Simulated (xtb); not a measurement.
**GFN0-xTB run of C3H6BF+ (SMILES B[C+](C)[CH]F)**

What is the energy change on altering one bond length of C3H6BF+ at GFN0-xTB? 

Program for the calculation: xtb 6.7.1.

### 1 The structure to begin with

C3H6BF+ has 11 atoms, charge +1, and is taken as a doublet. SMILES: `B[C+](C)[CH]F`. Geometry: relaxed at GFN2-xTB. This is one conformer, not always the lowest.

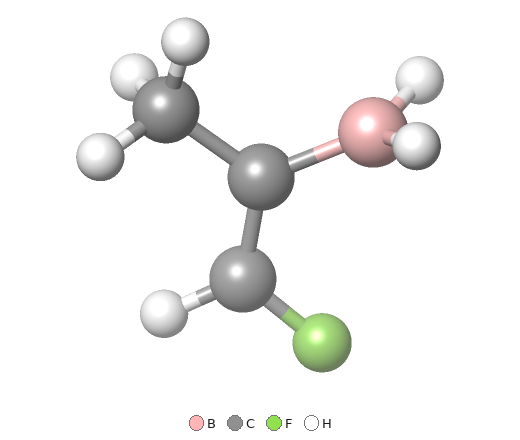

The structure, seen from a chosen angle (boron pink, carbon grey, fluorine green, hydrogen white).

### 2 Energy and gradient at GFN0-xTB

Contents of struc.tmol:

```
$coord
      0.076250449129      2.893869895468     -0.726448516829  b
     -0.137968904359      0.060187777069     -0.228770244647  c
      1.217645028403     -1.055827780351      1.943186476691  c
     -1.547874668681     -1.559080744600     -1.723543609226  c
     -2.818129672393     -0.725409167460     -3.651990222146  f
     -1.252056941132      4.364379176607      0.256813780337  h
      1.628150234455      3.723837609404     -2.067662736521  h
      2.022233720485     -2.897876114852      1.477633548629  h
     -0.134491808290     -1.417918203090      3.474091404773  h
      2.662397342463      0.201444804885      2.687662980749  h
     -1.716173677340     -3.587626150341     -1.440953964550  h
$end
```

Run with:

```bash
$ xtb struc.tmol --grad --gfn 0 --json -c 1 --uhf 1 > out.txt
```

Output, cut to the lines that bear on the results:

```text
* xtb version 6.7.1
[...]
          :  # basis functions                  32          :
[...]
          :  # electrons                        27          :
[...]
 Zeroth order Hamiltonian       ...        0 min,  0.000 sec ( 10.939%)
[...]
         ::                     SUMMARY                     ::
         :::::::::::::::::::::::::::::::::::::::::::::::::::::
         :: total energy             -13.081292811018 Eh    ::
         :: gradient norm              0.039797840515 Eh/a0 ::
         :: HOMO-LUMO gap              3.876960504416 eV    ::
         ::.................................................::
         :: H0 energy                -14.597130642382 Eh    ::
         :: repulsion energy           0.195572582546 Eh    ::
         :: electrostat energy         1.347455168276 Eh    ::
         :: -> Gsolv                   0.000000000000 Eh    ::
         ::    -> Gsasa                0.000000000000 Eh    ::
         ::    -> Gshift               0.000000000000 Eh    ::
         :: dispersion energy         -0.002054060056 Eh    ::
         :: short-range corr.         -0.025135859402 Eh    ::
         :: add. restraining           0.000000000000 Eh    ::
         :: total charge               1.000000000000 e     ::
         :::::::::::::::::::::::::::::::::::::::::::::::::::::
[...]
        14        1.0000           -0.4010755             -10.9138 (HOMO)
        15                         -0.2585998              -7.0369 (LUMO)
[...]
     #   Z          covCN         q      C6AA      α(0)
     1   5 b        2.785    -0.092    39.410    10.235
     2   6 c        2.864     0.062    28.069     8.657
     3   6 c        3.761    -0.414    33.139     8.305
     4   6 c        2.701     0.225    24.583     8.089
     5   9 f        0.787    -0.160    10.879     3.799
     6   1 h        0.939     0.228     0.967     1.537
     7   1 h        0.939     0.229     0.962     1.534
     8   1 h        0.924     0.247     0.891     1.476
     9   1 h        0.924     0.250     0.876     1.463
    10   1 h        0.925     0.262     0.832     1.427
    11   1 h        0.925     0.163     1.308     1.788
[...]
     #   Z sym  total        # sym  WBO       # sym  WBO       # sym  WBO
 ---------------------------------------------------------------------------
     1   5 b    2.774 --     2 c    0.963     6 h    0.868     7 h    0.868
     2   6 c    3.687 --     4 c    1.466     3 c    1.053     1 b    0.963
                             5 f    0.140
     3   6 c    3.976 --     2 c    1.053    10 h    0.976     8 h    0.959
                             9 h    0.935
     4   6 c    3.815 --     2 c    1.466     5 f    1.326    11 h    0.959
     5   9 f    1.560 --     4 c    1.326     2 c    0.140
     6   1 h    0.906 --     1 b    0.868
     7   1 h    0.906 --     1 b    0.868
     8   1 h    0.981 --     3 c    0.959
     9   1 h    0.987 --     3 c    0.935
    10   1 h    0.985 --     3 c    0.976
    11   1 h    1.004 --     4 c    0.959
[...]
          | TOTAL ENERGY              -13.081292811018 Eh   |
          | GRADIENT NORM               0.039797840515 Eh/α |
          | HOMO-LUMO GAP               3.876960504416 eV   |
           -------------------------------------------------
[...]
```

Standard error:

```text
normal termination of xtb
```

Wall time 0.043 s (1 thread of Intel Xeon Platinum 8259CL at 2.50GHz (Skylake/Cascade Lake), shared host).

### 3 The distorted shape

Contents of in.coord:

```
$coord angs
     0.9356640     2.5596330     0.5647860  B
     0.8223040     1.0601130     0.8281460  C
     1.5396640     0.4695430     1.9774960  C
    -0.8191000    -0.8250300    -0.9120600  C
    -1.4912900    -0.3838700    -1.9325500  F
     0.2327540     3.3377930     1.0851060  H
     1.7568940     2.9988330    -0.1449540  H
     1.9654340    -0.5052270     1.7311360  H
     0.8241440     0.2779330     2.7876160  H
     2.3041940     1.1348630     2.3714560  H
    -0.9081600    -1.8984900    -0.7625200  H
$end
```

Run with:

```bash
$ xtb in.coord --gfn0 -c 1 --uhf 1 --grad | tee out.txt
```

Output, cut to the lines that bear on the results:

```text
* xtb version 6.7.1
[...]
          :  # basis functions                  32          :
[...]
          :  # electrons                        27          :
[...]
 Zeroth order Hamiltonian       ...        0 min,  0.000 sec (  9.043%)
[...]
         ::                     SUMMARY                     ::
         :::::::::::::::::::::::::::::::::::::::::::::::::::::
         :: total energy             -12.929525874164 Eh    ::
         :: gradient norm              0.131733562768 Eh/a0 ::
         :: HOMO-LUMO gap              0.864399650297 eV    ::
         ::.................................................::
         :: H0 energy                -14.408378194887 Eh    ::
         :: repulsion energy           0.162358170258 Eh    ::
         :: electrostat energy         1.343838306068 Eh    ::
         :: -> Gsolv                   0.000000000000 Eh    ::
         ::    -> Gsasa                0.000000000000 Eh    ::
         ::    -> Gshift               0.000000000000 Eh    ::
         :: dispersion energy         -0.001725675293 Eh    ::
         :: short-range corr.         -0.025618480310 Eh    ::
         :: add. restraining           0.000000000000 Eh    ::
         :: total charge               1.000000000000 e     ::
         :::::::::::::::::::::::::::::::::::::::::::::::::::::
[...]
        14        1.0006           -0.3831437             -10.4259 (HOMO)
        15                         -0.3513776              -9.5615 (LUMO)
[...]
     #   Z          covCN         q      C6AA      α(0)
     1   5 B        2.783    -0.080    39.033    10.186
     2   6 C        1.882     0.039    30.648     8.931
     3   6 C        3.752    -0.319    30.444     7.963
     4   6 C        1.709     0.167    27.844     8.533
     5   9 F        0.785    -0.140    10.683     3.765
     6   1 H        0.939     0.216     1.022     1.580
     7   1 H        0.939     0.217     1.017     1.576
     8   1 H        0.924     0.233     0.947     1.522
     9   1 H        0.924     0.230     0.960     1.532
    10   1 H        0.925     0.231     0.956     1.529
    11   1 H        0.925     0.209     1.056     1.607
[...]
          | TOTAL ENERGY              -12.929525874164 Eh   |
          | GRADIENT NORM               0.131733562768 Eh/α |
          | HOMO-LUMO GAP               0.864399650297 eV   |
           -------------------------------------------------
[...]
```

Standard error:

```text
normal termination of xtb
```

Run time: 0.059 s. Hardware: 1 thread of Intel Xeon Platinum 8259CL at 2.50GHz (Skylake/Cascade Lake), shared host.

### 4 What came out

At GFN0-xTB:

| quantity | value |
| --- | --- |
| first shape: total energy | -13.08129 Eh |
| first shape: HOMO energy (partly filled) | -10.91 eV |
| first shape: LUMO energy | -7.04 eV |
| first shape: dispersion energy | -5.39 kJ/mol |
| first shape: largest force on an atom | 1.307 eV/Å |
| first shape: mean polarisability (D4 model) | 48.3 bohr³ |
| distorted shape: total energy | -12.92953 Eh |
| distorted shape: HOMO energy (partly filled) | -10.43 eV |
| distorted shape: LUMO energy | -9.56 eV |
| distorted shape: dispersion energy | -4.53 kJ/mol |
| distorted shape: largest force on an atom | 4.537 eV/Å |
| distorted shape: mean polarisability (D4 model) | 48.7 bohr³ |
| energy change with the C2–C4 bond stretched from 1.384 to 3.046 Å | 4.130 eV |

In words: With the C2–C4 bond stretched from 1.384 to 3.046 Å the energy rises by 4.13 eV (95 kcal/mol). The first shape isn't relaxed at this level, so the change isn't measured from a minimum. The largest force (first shape) is 1.31 eV/Å: the shape isn't a stationary point for this species at this level.
